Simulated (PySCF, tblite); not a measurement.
**C5H9NSeSi: geometry, infrared bands and NMR shifts**

Aim: predict the infrared bands and NMR shifts of C5H9NSeSi (`C[Se][SiH2][C@@H]1C[C@H]1C#N`).

Programs: tblite 0.8.0 and PySCF 2.14.0, with density-fitted response routines of our own. Each step states its level of theory. These are calculated values for one molecule in the gas phase, unless marked as measured. Atoms count from 0, in the outputs and in this text.

## (1) The starting structure

17 atoms, charge 0, multiplicity 1; geometry from: force field or distance geometry start.

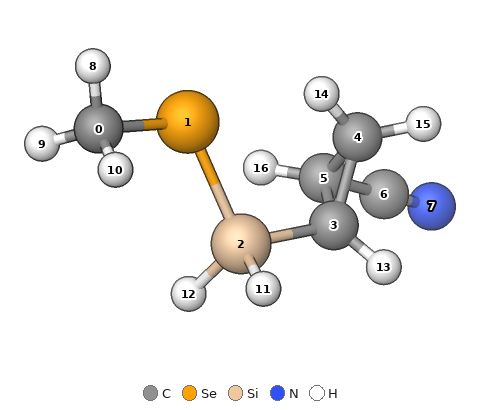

The starting geometry (carbon grey, selenium orange, silicon light orange, nitrogen blue, hydrogen white), atoms numbered; sticks join atoms by distance.

## (2) Relaxing the molecule with GFN2-xTB

What the job is given:

```
{"job": {"kind": "relax", "xc": "GFN2-xTB", "basis": "xTB"}, "charge": 0, "multiplicity": 1}
C      3.579300    -0.036600     0.492700
Se     1.682200     0.385300     0.738800
Si     0.439100    -0.209500    -1.056300
C     -1.290900     0.474600    -0.760700
C     -1.374800     1.419100     0.428700
C     -1.999500     0.058600     0.519100
C     -3.472800     0.087100     0.462800
N     -4.623400     0.117400     0.423300
H      4.118900     0.618500     1.232100
H      3.794500    -1.081300     0.746000
H      3.883800     0.256800    -0.524100
H      0.962100     0.323800    -2.321400
H      0.249600    -1.677300    -1.164400
H     -1.876500     0.775900    -1.631400
H     -0.445300     1.650700     0.963800
H     -2.118000     2.254600     0.354900
H     -1.515400    -0.756100     1.086300
```

Launch:

```sh
$ OMP_NUM_THREADS=1 python probes_run.py task.json out
```

The driver reads the jobs from task.json and runs them one after another.

What it wrote:

```text
step      E/eV     max force
  0    -627.57360    1.200
  1    -627.70027    0.776
  2    -627.76008    1.077
  3    -627.75266    2.811
  4    -627.78831    0.297
  5    -627.79804    0.280
  6    -627.81292    0.529
  7    -627.82147    0.457
  8    -627.82987    0.206
  9    -627.83548    0.236
 10    -627.84237    0.327
 11    -627.84996    0.297
 12    -627.85810    0.321
 13    -627.86536    0.313
 14    -627.87245    0.268
 15    -627.88014    0.223
 16    -627.88788    0.245
 17    -627.89465    0.221
 18    -627.90074    0.268
 19    -627.90682    0.309
 20    -627.91353    0.258
 21    -627.92027    0.218
 22    -627.92641    0.212
 23    -627.93241    0.211
 24    -627.93883    0.251
 25    -627.94519    0.183
 26    -627.95072    0.200
 27    -627.95509    0.167
 28    -627.95861    0.149
 29    -627.96177    0.149
 30    -627.96468    0.146
 31    -627.96717    0.146
 32    -627.96900    0.104
 33    -627.97002    0.212
 34    -627.97091    0.118
 35    -627.97150    0.109
 36    -627.97218    0.091
 37    -627.97248    0.073
 38    -627.97295    0.049
 39    -627.97329    0.049
 40    -627.97367    0.062
 41    -627.97396    0.075
 42    -627.97422    0.066
 43    -627.97450    0.049
 44    -627.97490    0.061
 45    -627.97541    0.070
 46    -627.97588    0.060
 47    -627.97619    0.051
 48    -627.97643    0.042
 49    -627.97670    0.040
 50    -627.97698    0.050
 51    -627.97721    0.043
 52    -627.97739    0.038
 53    -627.97761    0.038
 54    -627.97789    0.046
 55    -627.97819    0.041
 56    -627.97845    0.035
 57    -627.97868    0.051
 58    -627.97898    0.065
 59    -627.97943    0.074
 60    -627.98002    0.061
 61    -627.98061    0.052
 62    -627.98108    0.043
 63    -627.98152    0.071
 64    -627.98196    0.074
 65    -627.98227    0.048
 66    -627.98242    0.038
 67    -627.98257    0.032
 68    -627.98275    0.038
 69    -627.98304    0.048
 70    -627.98333    0.044
 71    -627.98363    0.040
 72    -627.98389    0.045
 73    -627.98422    0.050
 74    -627.98467    0.068
 75    -627.98513    0.070
 76    -627.98548    0.038
 77    -627.98563    0.066
 78    -627.98597    0.039
 79    -627.98620    0.035
 80    -627.98658    0.035
 81    -627.98675    0.037
 82    -627.98695    0.035
 83    -627.98712    0.031
 84    -627.98729    0.025
 85    -627.98740    0.023
 86    -627.98748    0.020
 87    -627.98754    0.018
 88    -627.98762    0.023
 89    -627.98772    0.024
 90    -627.98780    0.019
 91    -627.98786    0.019
 92    -627.98791    0.017
 93    -627.98797    0.030
 94    -627.98808    0.044
 95    -627.98822    0.045
 96    -627.98838    0.033
 97    -627.98858    0.040
 98    -627.98886    0.057
 99    -627.98924    0.077
100    -627.98973    0.123
101    -627.99016    0.068
102    -627.99045    0.108
103    -627.99058    0.028
104    -627.99070    0.023
105    -627.99085    0.048
106    -627.99103    0.033
107    -627.99132    0.037
108    -627.99161    0.044
109    -627.99191    0.036
110    -627.99216    0.032
111    -627.99239    0.040
112    -627.99263    0.043
113    -627.99285    0.034
114    -627.99302    0.024
115    -627.99315    0.025
116    -627.99329    0.029
117    -627.99345    0.038
118    -627.99366    0.042
119    -627.99389    0.031
120    -627.99404    0.025
121    -627.99412    0.022
122    -627.99420    0.026
123    -627.99431    0.029
124    -627.99444    0.031
125    -627.99456    0.028
126    -627.99463    0.016
127    -627.99466    0.011
128    -627.99468    0.011
129    -627.99470    0.014
130    -627.99473    0.018
131    -627.99476    0.027
132    -627.99480    0.029
133    -627.99485    0.033
134    -627.99490    0.025
135    -627.99497    0.016
136    -627.99503    0.018
137    -627.99508    0.024
138    -627.99511    0.015
139    -627.99513    0.009
```

The steps of the relaxation: (not every step is listed) (the energy doesn't fall at every step)

```
step  energy from step 0 (eV)  largest force (eV/Å)
   0                   0.0000                1.2004
   1                  -0.1267                0.7757
   2                  -0.1865                1.0773
   3                  -0.1791                2.8107
   4                  -0.2147                0.2970
   5                  -0.2244                0.2796
   6                  -0.2393                0.5289
   7                  -0.2479                0.4570
   8                  -0.2563                0.2065
  20                  -0.3399                0.2582
  32                  -0.3954                0.1044
  44                  -0.4013                0.0606
  56                  -0.4048                0.0352
  68                  -0.4091                0.0380
  80                  -0.4130                0.0354
  92                  -0.4143                0.0171
 104                  -0.4171                0.0233
 116                  -0.4197                0.0295
 128                  -0.4211                0.0108
 134                  -0.4213                0.0252
 135                  -0.4214                0.0164
 136                  -0.4214                0.0181
 137                  -0.4215                0.0242
 138                  -0.4215                0.0148
 139                  -0.4215                0.0091
```

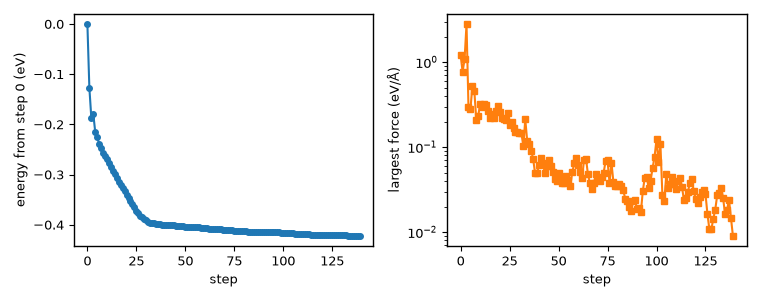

Energy and force, step by step.

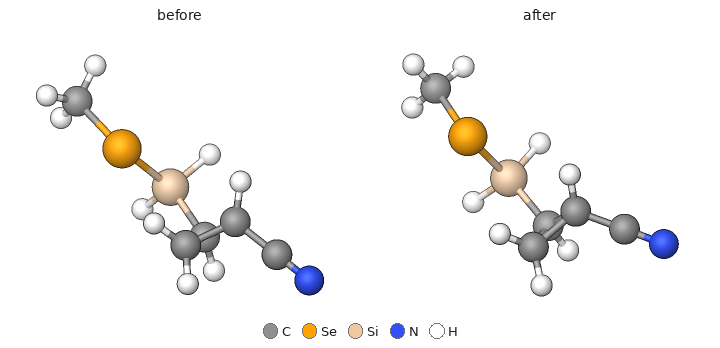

Before and after, at one scale.

Distances of close pairs at the start and the end, largest changes first:

```
   bond  before (Å)  after (Å)  change (Å)
  C5–C6       1.475      1.418      -0.057
 C4–H15       1.121      1.080      -0.040
  C0–H8       1.126      1.086      -0.040
  C3–C4       1.521      1.495      -0.026
 C5–H16       1.104      1.086      -0.019
Si2–H12       1.484      1.466      -0.018
Se1–Si2       2.263      2.281      +0.018
 C0–H10       1.101      1.086      -0.015
```

The end geometry stands in the next job.

## (3) Infrared spectrum with GFN2-xTB

What the job is given:

```
{"job": {"kind": "ir", "xc": "GFN2-xTB", "basis": "xTB"}, "charge": 0, "multiplicity": 1}
C      3.393599    -0.285788     0.438101
Se     1.676180     0.470239     0.961426
Si     0.566728     0.025014    -0.980755
C     -1.220060     0.553926    -0.712670
C     -1.570191     1.649083     0.242288
C     -1.890699     0.226803     0.607440
C     -3.240539    -0.205847     0.578064
N     -4.330902    -0.553210     0.530334
H      4.076589    -0.151164     1.271366
H      3.269199    -1.343557     0.224772
H      3.764408     0.240808    -0.436258
H      1.169804     0.790908    -2.074612
H      0.642787    -1.412897    -1.254642
H     -1.860272     0.466769    -1.582002
H     -0.771400     2.122592     0.798692
H     -2.389149     2.309036    -0.005062
H     -1.293080    -0.241223     1.383607
```

What it wrote:

```text
mode    cm-1     km/mol
  1      21.9      5.24
  2      38.9      1.10
  3      84.1      3.05
  4     109.4      2.13
  5     124.1      0.26
  6     143.5      2.30
  7     160.7      4.23
  8     253.4      2.21
  9     312.9      3.96
 10     380.9     33.54
 11     465.2     56.75
 12     501.1      5.83
 13     530.2      1.43
 14     544.3      4.11
 15     575.2      4.76
 16     640.1    270.45
 17     730.6    300.60
 18     769.2    255.55
 19     838.5      7.93
 20     895.8     15.01
 21     897.3      6.82
 22     902.4      8.08
 23     939.7      5.60
 24     986.7     35.50
 25    1040.1     35.30
 26    1068.8      3.98
 27    1082.9      2.43
 28    1101.4      5.87
 29    1222.8      4.84
 30    1236.4     25.45
 31    1294.7     15.01
 32    1385.0      8.29
 33    1436.6      4.48
 34    1441.6      7.50
 35    1458.5      1.37
 36    2234.8    333.62
 37    2244.0    183.60
 38    2395.2    301.23
 39    3014.8     11.38
 40    3016.5      9.57
 41    3026.4     14.27
 42    3039.4      4.75
 43    3045.5     14.27
 44    3057.9     28.81
 45    3091.2     26.28
```

Hardware: 1 thread of Arm Neoverse V1, shared host.

The strongest bands and the atoms that carry them (share of the mass-weighted mode):

```
cm⁻¹  km/mol                                  atoms
 465    56.8           H11 35 %, H12 34 %, Si2 18 %
 640   270.4                     H12 39 %, H11 36 %
 731   300.6  Si2 25 %, C3 23 %, H15 11 %, H11 11 %
 769   255.6                     H12 46 %, H11 45 %
 987    35.5   H13 27 %, C5 21 %, H15 13 %, C3 12 %
2235   333.6                     H12 67 %, H11 29 %
2244   183.6                     H11 68 %, H12 30 %
2395   301.2                       C6 60 %, N7 39 %
```

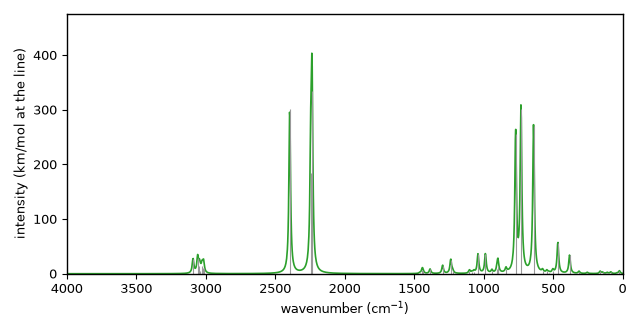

The infrared spectrum from these modes, unscaled. Lines are broadened to a width of 14 cm⁻¹ (Lorentzian).

## (4) Nuclear shieldings: PBE0/pcSseg-1

The job, as its differences from that of step 3:

```diff
@@ -1,2 +1,2 @@
-{"job": {"kind": "ir", "xc": "GFN2-xTB", "basis": "xTB"}, "charge": 0, "multiplicity": 1}
+{"job": {"kind": "nmr", "xc": "PBE0", "basis": "pcSseg-1"}, "charge": 0, "multiplicity": 1}
 C      3.393599    -0.285788     0.438101
```

Method: GIAO PBE0/pcSseg-1 NMR shielding, non-relativistic, gas phase.

What it wrote:

```text
coarse grid: 67016 points
cycle   1  E = -2940.6628237308  dE = -4.802e-03  |g| = 7.822e-01  |ddm| = 3.942e+00
cycle   2  E = -2940.5491207101  dE =  1.137e-01  |g| = 9.329e-01  |ddm| = 1.194e+00
cycle   3  E = -2940.6843711305  dE = -1.353e-01  |g| = 4.353e-01  |ddm| = 1.007e+00
cycle   4  E = -2940.7234000238  dE = -3.903e-02  |g| = 6.801e-02  |ddm| = 3.131e-01
cycle   5  E = -2940.7242397640  dE = -8.397e-04  |g| = 1.933e-02  |ddm| = 7.088e-02
cycle   6  E = -2940.7243369439  dE = -9.718e-05  |g| = 3.294e-03  |ddm| = 1.975e-02
cycle   7  E = -2940.7243391962  dE = -2.252e-06  |g| = 1.166e-03  |ddm| = 4.646e-03
final grid: 140384 points
cycle   8  E = -2940.7243480418  dE =  2.114e-07  |g| = 1.560e-03  |ddm| = 3.411e-03
cycle   9  E = -2940.7243471565  dE =  8.853e-07  |g| = 2.500e-03  |ddm| = 3.860e-03
cycle  10  E = -2940.7243486062  dE = -1.450e-06  |g| = 5.868e-04  |ddm| = 2.358e-03
cycle  11  E = -2940.7243486819  dE = -7.569e-08  |g| = 4.267e-05  |ddm| = 4.449e-04
cycle  12  E = -2940.7243486823  dE = -4.202e-10  |g| = 5.692e-06  |ddm| = 5.190e-05
converged SCF energy = -2940.7243486823

GIAO shielding tensors (ppm)
atom      isotropic    diamagn.    paramagn.     s11        s22        s33       span
  0 C      180.695     246.947     -66.251    172.882    174.405    194.799     21.917
  1 Se    2168.661    3003.721    -835.060   1924.582   1937.926   2643.475    718.893
  2 Si     366.474     880.342    -513.868    326.248    354.107    419.066     92.818
  3 C      180.199     253.077     -72.878    144.043    180.242    216.311     72.268
  4 C      171.951     253.069     -81.118    142.498    170.194    203.159     60.662
  5 C      185.955     250.462     -64.507    157.941    170.092    229.832     71.891
  6 C       60.367     257.504    -197.137    -58.870    -54.883    294.854    353.724
  7 N      -23.782     339.800    -363.582   -202.445   -180.999    312.097    514.542
  8 H       29.869      27.638       2.230     23.088     26.547     39.971     16.883
  9 H       29.766      29.062       0.704     22.571     27.471     39.256     16.685
 10 H       29.787      28.233       1.554     22.613     27.304     39.444     16.830
 11 H       26.527      29.422      -2.894     22.313     24.589     32.681     10.368
 12 H       26.565      29.998      -3.433     22.661     24.786     32.248      9.587
 13 H       31.164      31.435      -0.270     24.196     27.839     41.458     17.261
 14 H       30.817      31.593      -0.775     22.788     30.573     39.092     16.304
 15 H       30.456      30.434       0.022     24.639     26.480     40.249     15.610
 16 H       30.424      30.692      -0.268     21.007     30.741     39.525     18.519
```

It took 50 s on 1 thread of Arm Neoverse V1, shared host; peak memory 1 GiB.

Shifts follow as δ = σ(reference) − σ, with reference shieldings (ppm) from runs at the same level and on the same kind of geometry: 1H TMS 31.72, 13C TMS 186.9, 29Si TMS 349.2, 15N NH3 267.7, 77Se Me2Se 1758. The references are single molecules in the gas phase, so shifts against H2O, NH3, PH3, H3PO4 or CFCl3 are not on the usual liquid scales and can be off by tens of ppm. Atoms listed in one row are averaged.

```
      atoms                               environment  σ (ppm)  δ (ppm)
         C6                            nitrile carbon     60.4    126.6
         C4                three-membered-ring carbon    172.0     15.0
         C3                three-membered-ring carbon    180.2      6.7
         C0                methyl carbon bonded to Se    180.7      6.2
         C5                three-membered-ring carbon    186.0      1.0
        H11     hydrogen on a silicon bonded to C, Se    26.53     5.19
        H12     hydrogen on a silicon bonded to C, Se    26.57     5.15
H8, H9, H10  hydrogen on a methyl carbon bonded to Se    29.81     1.91
        H16  hydrogen on a three-membered-ring carbon    30.42     1.29
        H15  hydrogen on a three-membered-ring carbon    30.46     1.26
        H14  hydrogen on a three-membered-ring carbon    30.82     0.90
        H13  hydrogen on a three-membered-ring carbon    31.16     0.55
        Se1                  selenium bonded to C, Si     2169     -410
        Si2              silicon bonded to C, Se, 2 H    366.5    -17.3
         N7                          nitrile nitrogen    -23.8    291.5
```

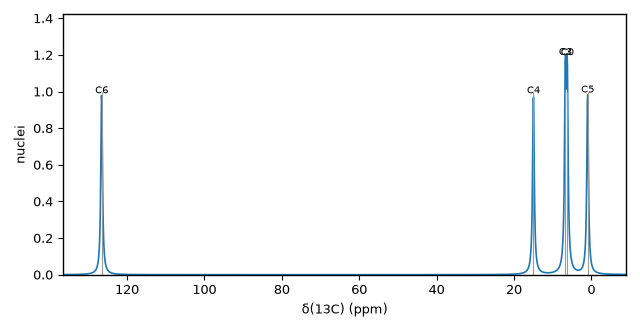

13C lines at the computed shifts, without couplings. Lines are broadened to a width of 0.50 ppm (Lorentzian).

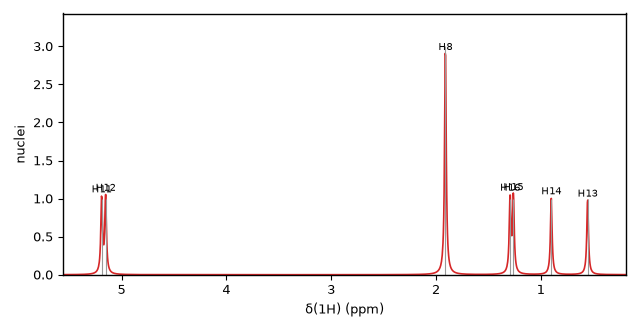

1H lines at the computed shifts, without couplings. Lines are broadened to a width of 0.02 ppm (Lorentzian).

The run also stored atomic charges by several schemes (e):

```
atoms  Mulliken    IAO  Hirshfeld  ESP fit
   C0     -0.33  -0.53      -0.13    -0.54
  Se1     -0.42  -0.12      -0.04    -0.15
  Si2      0.72   0.64       0.30     0.18
   C3     -0.48  -0.40      -0.12    -0.27
   C4     -0.12  -0.26      -0.07    -0.24
   C5     -0.28  -0.17      -0.02    -0.11
   C6      0.15   0.14       0.08     0.39
   N7     -0.25  -0.26      -0.23    -0.48
```

Hirshfeld charges:

C0 -0.13; Se1 -0.04; Si2 0.30; C3 -0.12; C4 -0.07; C5 -0.02; C6 0.08; N7 -0.23; H8 0.05; H9 0.05; H10 0.05; H11 -0.08; H12 -0.07; H13 0.06; H14 0.05; H15 0.06; H16 0.06

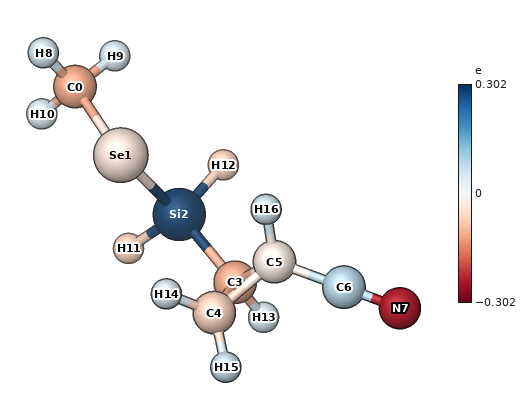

Hirshfeld charges, as colours on the atoms.

Mayer bond orders: C0–Se1 1.02, Se1–Si2 0.95, Si2–C3 0.87, C3–C4 0.96, C4–C5 0.91, C5–C6 1.03, C6–N7 3.05, C5–C3 0.89.

Ring of atoms C3, C4, C5: NICS(0) -45.7, NICS(1) -9.2, NICS(1)zz -27.5 ppm (means of both faces).

The two faces differ (NICS(1)zz -23.3 and -31.7 ppm).

In rings of three or four atoms NICS is ruled by the nearby σ bonds, so it says little on aromaticity.

## (5) Results

| quantity | value |
| --- | --- |
| strongest single infrared mode (GFN2-xTB) | 2235 cm⁻¹, 334 km/mol |
| zero-point energy (GFN2-xTB) | 76.9 kcal/mol |
| 13C shifts against TMS (PBE0/pcSseg-1) | 126.6, 15.0, 6.7, 6.2, 1.0 ppm |
| 1H shifts against TMS (PBE0/pcSseg-1, means over atoms taken as alike) | 5.19, 5.15, 1.91, 1.29, 1.26, 0.90, 0.55 ppm |
| 77Se shifts against Me2Se (PBE0/pcSseg-1) | -410 ppm |
| 29Si shifts against TMS (PBE0/pcSseg-1) | -17.3 ppm |
| 15N shifts against NH3 (PBE0/pcSseg-1) | 291.5 ppm |

In words: Over 139 steps the energy fell by 0.422 eV; of the close pairs, C5–C6 changed most, 1.475 to 1.418 Å. All 45 modes are real, so the xTB geometry is a minimum. The strongest single mode, at 2235 cm⁻¹, moves mainly H12. GFN2-xTB is a fitted tight-binding method: band positions and strengths are rough. Its intensities can rank the bands wrongly. At PBE0/pcSseg-1: The largest span, 719 ppm, is at Se1, where the paramagnetic term is -835 ppm. Spin-orbit coupling is left out, which matters for shieldings and couplings at and beside the heavy atoms.
